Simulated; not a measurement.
Run report: CoO, single-point calculation

CoO (4 atoms in the cell), computed with DFT r2SCAN, scalar-relativistic, plane waves, PAW.

The structure was built on a prototype by a generator; it need not be a known phase. The run did not end well. It belongs to a series of runs on one base structure; here: volume fm: 1.18 V/V0.

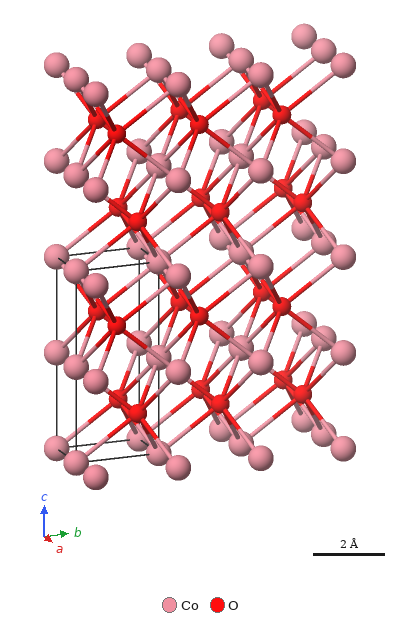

Fig. 1: The structure (ball-and-stick view of the cell of the calculation, repeated 2 × 3 × 2, seen slightly off an axis). An atom can appear more than once, as a periodic image.

Outcome

```json
{"quantity": "outcome", "value": "stopped at the time limit"}
{"quantity": "space group (tolerance 0.01 Å)", "value": "P6₃/mmc (194)"}
{"quantity": "hardware", "value": "1 thread of Intel Xeon @ 2.50GHz (Skylake/Cascade Lake), 192 GiB of memory available, shared host"}
{"quantity": "wall time", "value": "82 s"}
{"quantity": "peak memory", "value": "0.77 GiB"}
```

What went wrong

The run was cut off by its time limit, so the output is incomplete. The electronic state found may not be the lowest one.

The input
```yaml
crystal:
  lattice:
    - [3.0557535541, 0.0, 0.0]
    - [-1.527876777, 2.6463602056, 0.0]
    - [0.0, 0.0, 5.4523038419]
  atoms:
    - { symbol: Co, position: [0.0, 0.0, 0.0], spin: 3.0 }
    - { symbol: Co, position: [0.0, 0.0, 0.5], spin: 3.0 }
    - { symbol: O, position: [0.3333333333, 0.6666666667, 0.25] }
    - { symbol: O, position: [0.6666666667, 0.3333333333, 0.75] }
basis:
  ecutwfc: 500
kpoints:
  mp_grid: { grid: [18, 18, 8] }
hamiltonian:
  xc: r2scan
scf:
  occupations: { method: gaussian, width: 0.1 }
  lower_state_search: "off"
output:
  forces: true
  stress: true
  eigenvalues: true
  populations: true
magnetization:
  spin_polarized: true
```

Run as:
```bash
dft run input.yaml --threads 1 --pin off --max-ram 2560MiB --backend cpu --events-out ev --progress --plain --runs-dir out
```

The program's output
```
Engine: dft, x86_64-unknown-linux-gnu
Pseudopotentials: kind: paw
Pseudopotential: Co, paw, valence charge 17, recommended cutoff 500 eV (meta_gga), Co.paw
Pseudopotential: O, paw, valence charge 6, recommended cutoff 500 eV (meta_gga), O.paw
Functional definition: r2SCAN
  parameter k0 = 0.174
  parameter k1 = 0.065
  parameter a1 = 4.9479
  exchange = r2scan_x(k0 = k0, k1 = k1, a1 = a1)
  correlation = r2scan_c
Crystal: 4 atoms, lattice volume = 44.091 Å³
Basis set: ecut = 500 eV, 1147 PW (Γ), exchange–correlation on 96×96×160 points (64 copies of the dense FFT grid, shifted against one another)
Bands: 32, of which v1, the nominal top of the filled ones, is band 23 counted from 1 (22 counted from 0)
Symmetry: 24 space group operations
Space group: P63/mmc (ITA 194), of the structure as read, at distance tolerance 3.5e-5 Å
Magnetic group: BNS 194.263 (UNI 1493), of the structure as read, at distance tolerance 3.5e-5 Å
k-points: 185 of 2592
Non-local potential: Co, projectors of the file, l = 0: 3, l = 1: 2, l = 2: 3, l = 3: 1
Non-local potential: O, projectors of the file, l = 0: 2, l = 1: 2, l = 2: 1
PAW form: soft (Blöchl's): semilocal exchange-correlation on the pseudo side does not see the compensation charge
PAW frozen core: Co, regenerated for the run's functional (the file was generated under x = pbe(κ = 0.804, μ = 0.2195149727645171), c = pbe(β = 0.06672455060314922))
PAW frozen core: O, regenerated for the run's functional (the file was generated under x = pbe(κ = 0.804, μ = 0.2195149727645171), c = pbe(β = 0.06672455060314922))
PAW one-centre angular grid: Co, 590 points (default); XC on 160 Gauss nodes
PAW one-centre angular grid: O, 302 points (default); XC on 160 Gauss nodes
Initial density: superposition of atomic densities (chi_scale 0.1, normalization cell, long waves kept (reshape's long-wave potential 0.00 eV rms))
Starting moments: Σ|m| = 6 μB on 2 of 4 sites
Initial wavefunctions: pseudopotential atomic-orbital guess
Functional: x = r2scan, c = r2scan; τ floored in thin density (d = 2e-4 eV/Å³)
SCF iter   1: F=-11327.105055 eV  HF=-11402.159097 eV  |F-HF|=7.51e1  |Δ(HF+E_count)|=         —  Δρ=3.99e-1 (↑1.23e-1 ↓3.99e-1)  dr2=8.48e1  dr2_τ=5.08e-1  dr2_m=1.22e1  M=2.090 μB ∫|m|=2.143 μB  β_m=0.30  ethr=3.10e-3  ⟨swp⟩=5.3  Hψ=44031  notcnv=0  defer=10
preconditioner: auto → Kerker (q_TF=auto, 2.748 Å⁻¹)  [metal: Δε(μ)=0.002 eV  Ē_g=12.455 eV  σ=0.100 eV  W_gap=0.01  n_scr=22 (ndim 8)  ℏωp=30.6 eV  f_vac=0.000  D(μ)=4.81/eV (n_scr^D=66)]
spin=Collinear: Kerker preconditioning applied to the charge; magnetization (m = ρ↑ − ρ↓) channel mixes plain (no charge-response kernel on spin).
SCF iter   2: F=-11392.424018 eV  HF=-11398.211521 eV  |F-HF|=5.79e0  |Δ(HF+E_count)|=    3.95e0  Δρ=9.97e-2 (↑8.07e-2 ↓9.97e-2)  dr2=7.19e0  dr2_τ=6.01e-1  dr2_m=3.39e-1  M=6.058 μB ∫|m|=6.069 μB  β_m=0.30  ethr=3.10e-3  ⟨swp⟩=3.1  Hψ=30632  notcnv=0  defer=1105  κ⁻¹=1.0e0(r=1)
SCF iter   3: F=-11396.908562 eV  HF=-11397.695331 eV  |F-HF|=7.87e-1  |Δ(HF+E_count)|=   5.16e-1  Δρ=5.15e-2 (↑4.65e-2 ↓5.15e-2)  dr2=1.82e0  dr2_τ=1.08e-1  dr2_m=2.07e-1  M=6.001 μB ∫|m|=6.022 μB  β_m=1.20  ethr=3.10e-3  ⟨swp⟩=2.7  Hψ=25129  notcnv=0  defer=1115
Mixer restart at iter 3: flushing history
spin-set hold released at iteration 3 (the charge has settled, or the pull on large starting moments outlasts its swing): the magnetisation degrees of freedom join the quasi-Newton model from the next iteration; the mixer history was flushed
SCF iter   4: F=-11398.061401 eV  HF=-11397.767143 eV  |F-HF|=2.94e-1  |Δ(HF+E_count)|=   7.18e-2  Δρ=2.56e-2 (↑2.56e-2 ↓2.06e-2)  dr2=3.77e-1  dr2_τ=2.01e-2  dr2_m=2.29e-2  M=6.000 μB ∫|m|=6.069 μB  β_m=1.20  ethr=3.10e-3  ⟨swp⟩=2.4  Hψ=23133  notcnv=0  defer=1257  κ⁻¹=1.0e0(r=1)
SCF iter   5: F=-11398.262900 eV  HF=-11398.045368 eV  |F-HF|=2.18e-1  |Δ(HF+E_count)|=   2.78e-1  Δρ=1.65e-2 (↑1.31e-2 ↓1.65e-2)  dr2=1.25e-1  dr2_τ=4.52e-3  dr2_m=2.45e-3  M=6.000 μB ∫|m|=6.088 μB  β_m=1.20  ethr=8.20e-4  ⟨swp⟩=2.5  Hψ=21395  notcnv=0  defer=1257  κ⁻¹=6.7e-2(r=2)
SCF iter   6: F=-11398.340587 eV  HF=-11398.219394 eV  |F-HF|=1.21e-1  |Δ(HF+E_count)|=   1.74e-1  Δρ=1.21e-2 (↑1.06e-2 ↓1.21e-2)  dr2=6.38e-2  dr2_τ=1.88e-3  dr2_m=8.37e-4  M=6.000 μB ∫|m|=6.092 μB  β_m=1.20  ethr=2.71e-4  ⟨swp⟩=2.1  Hψ=19011  notcnv=0  defer=1255  κ⁻¹=1.6e-2(r=3)
SCF iter   7: F=-11398.406182 eV  HF=-11398.368311 eV  |F-HF|=3.79e-2  |Δ(HF+E_count)|=   1.49e-1  Δρ=6.80e-3 (↑6.61e-3 ↓6.80e-3)  dr2=2.06e-2  dr2_τ=5.27e-4  dr2_m=2.04e-4  M=6.000 μB ∫|m|=6.089 μB  β_m=1.20  ethr=1.39e-4  ⟨swp⟩=2.0  Hψ=23001  notcnv=0  defer=1257  κ⁻¹=2.1e-3(r=4)
SCF iter   8: F=-11398.433828 eV  HF=-11398.417100 eV  |F-HF|=1.67e-2  |Δ(HF+E_count)|=   4.88e-2  Δρ=4.69e-3 (↑3.08e-3 ↓4.69e-3)  dr2=5.29e-3  dr2_τ=1.63e-4  dr2_m=4.21e-4  M=6.000 μB ∫|m|=6.076 μB  β_m=1.20  ethr=4.47e-5  ⟨swp⟩=2.6  Hψ=21506  notcnv=0  defer=1253  κ⁻¹=5.9e-4(r=5)
SCF iter   9: F=-11398.447133 eV  HF=-11398.437406 eV  |F-HF|=9.73e-3  |Δ(HF+E_count)|=   2.03e-2  Δρ=3.25e-3 (↑2.23e-3 ↓3.25e-3)  dr2=2.45e-3  dr2_τ=8.74e-5  dr2_m=1.33e-4  M=6.000 μB ∫|m|=6.071 μB  β_m=1.20  ethr=1.15e-5  ⟨swp⟩=2.2  Hψ=20224  notcnv=0  defer=1249  κ⁻¹=4.7e-4(r=6)
SCF iter  10: F=-11398.454227 eV  HF=-11398.449562 eV  |F-HF|=4.66e-3  |Δ(HF+E_count)|=   1.22e-2  Δρ=2.39e-3 (↑1.78e-3 ↓2.39e-3)  dr2=1.61e-3  dr2_τ=5.00e-5  dr2_m=4.70e-5  M=6.000 μB ∫|m|=6.067 μB  β_m=1.20  ethr=5.32e-6  ⟨swp⟩=2.1  Hψ=19878  notcnv=0  defer=1249  κ⁻¹=1.1e-4(r=7)
SCF iter  11: F=-11398.457808 eV  HF=-11398.456576 eV  |F-HF|=1.23e-3  |Δ(HF+E_count)|=   7.01e-3  Δρ=1.23e-3 (↑1.08e-3 ↓1.23e-3)  dr2=6.05e-4  dr2_τ=1.39e-5  dr2_m=5.21e-6  M=6.000 μB ∫|m|=6.063 μB  β_m=1.20  ethr=3.49e-6  ⟨swp⟩=2.0  Hψ=19452  notcnv=0  defer=1249  κ⁻¹=7.5e-5(r=8)
SCF iter  12: F=-11398.458963 eV  HF=-11398.458861 eV  |F-HF|=1.02e-4  |Δ(HF+E_count)|=   2.29e-3  Δρ=3.94e-4 (↑3.53e-4 ↓3.94e-4)  dr2=8.30e-5  dr2_τ=2.74e-6  dr2_m=1.34e-6  M=6.000 μB ∫|m|=6.060 μB  β_m=1.20  ethr=1.32e-6  ⟨swp⟩=2.0  Hψ=21480  notcnv=0  defer=1249  κ⁻¹=6.6e-5(r=8)
SCF iter  13: F=-11398.459018 eV  HF=-11398.458960 eV  |F-HF|=5.74e-5  |Δ(HF+E_count)|=   9.95e-5  Δρ=2.94e-4 (↑2.55e-4 ↓2.94e-4)  dr2=4.22e-5  dr2_τ=1.58e-6  dr2_m=2.04e-6  M=6.000 μB ∫|m|=6.060 μB  β_m=1.20  ethr=1.80e-7  ⟨swp⟩=2.2  Hψ=16915  notcnv=0  defer=1249  κ⁻¹=2.4e-4(r=8)
SCF iter  14: F=-11398.459039 eV  HF=-11398.459034 eV  |F-HF|=4.91e-6  |Δ(HF+E_count)|=   7.41e-5  Δρ=1.62e-4 (↑1.21e-4 ↓1.62e-4)  dr2=1.93e-5  dr2_τ=3.79e-7  dr2_m=5.67e-7  M=6.000 μB ∫|m|=6.060 μB  β_m=1.20  ethr=9.17e-8  ⟨swp⟩=2.0  Hψ=19131  notcnv=0  defer=1249  κ⁻¹=2.1e-4(r=8)
SCF iter  15: F=-11398.459041 eV  HF=-11398.459042 eV  |F-HF|=1.59e-6  |Δ(HF+E_count)|=   7.80e-6  Δρ=7.21e-5 (↑6.26e-5 ↓7.21e-5)  dr2=6.98e-6  dr2_τ=6.41e-8  dr2_m=2.98e-8  M=6.000 μB ∫|m|=6.059 μB  β_m=1.20  ethr=4.19e-8  ⟨swp⟩=2.2  Hψ=19183  notcnv=0  defer=1249  κ⁻¹=1.4e-4(r=8)
SCF iter  16: F=-11398.459041 eV  HF=-11398.459039 eV  |F-HF|=2.24e-6  |Δ(HF+E_count)|=   3.07e-6  Δρ=4.16e-5 (↑3.82e-5 ↓4.16e-5)  dr2=1.50e-6  dr2_τ=3.66e-8  dr2_m=1.72e-8  M=6.000 μB ∫|m|=6.059 μB  β_m=1.20  ethr=1.52e-8  ⟨swp⟩=1.8  Hψ=15808  notcnv=0  defer=1249  κ⁻¹=1.0e-4(r=8)
SCF iter  17: F=-11398.459042 eV  HF=-11398.459041 eV  |F-HF|=1.04e-6  |Δ(HF+E_count)|=   2.12e-6  Δρ=4.07e-5 (↑2.79e-5 ↓4.07e-5)  dr2=6.37e-7  dr2_τ=2.14e-8  dr2_m=5.36e-8  M=6.000 μB ∫|m|=6.059 μB  β_m=1.20  ethr=3.26e-9  ⟨swp⟩=2.0  Hψ=16924  notcnv=0  defer=1249  κ⁻¹=1.0e-4(r=8)
SCF iter  18: F=-11398.459042 eV  HF=-11398.459042 eV  |F-HF|=1.17e-7  |Δ(HF+E_count)|=   1.06e-6  Δρ=1.82e-5 (↑1.82e-5 ↓1.80e-5)  dr2=1.90e-7  dr2_τ=7.26e-9  dr2_m=5.34e-10  M=6.000 μB ∫|m|=6.060 μB  β_m=1.20  ethr=1.38e-9  ⟨swp⟩=2.0  Hψ=19138  notcnv=0  defer=1249  κ⁻¹=5.1e-5(r=8)
```

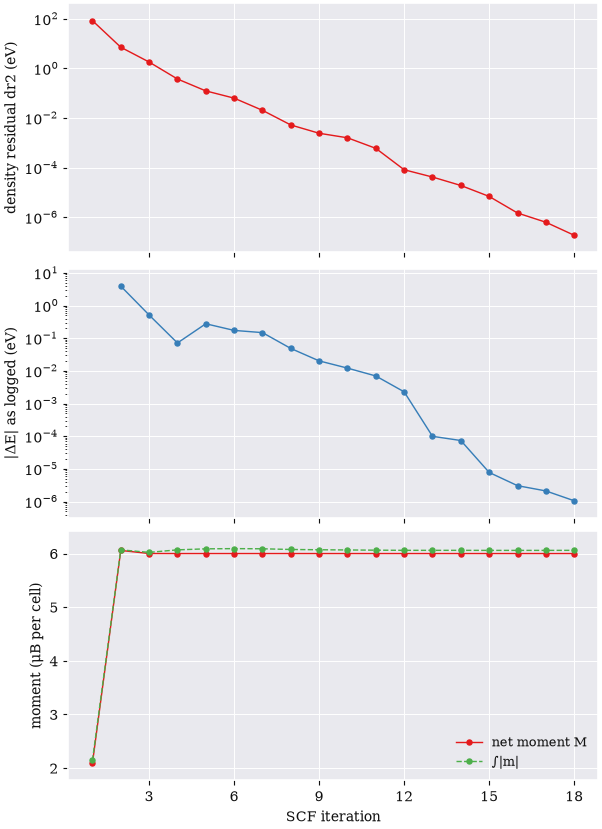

Fig. 2: Convergence of the self-consistent field: density residual dr2, size of the energy change and magnetic moment against the SCF iteration. The run ended after 18 iterations. The net moment goes from 2.1 to 6.0 μB per cell.

```
Error: SIGTERM received: cancelled by the caller after 18 completed SCF iterations
```
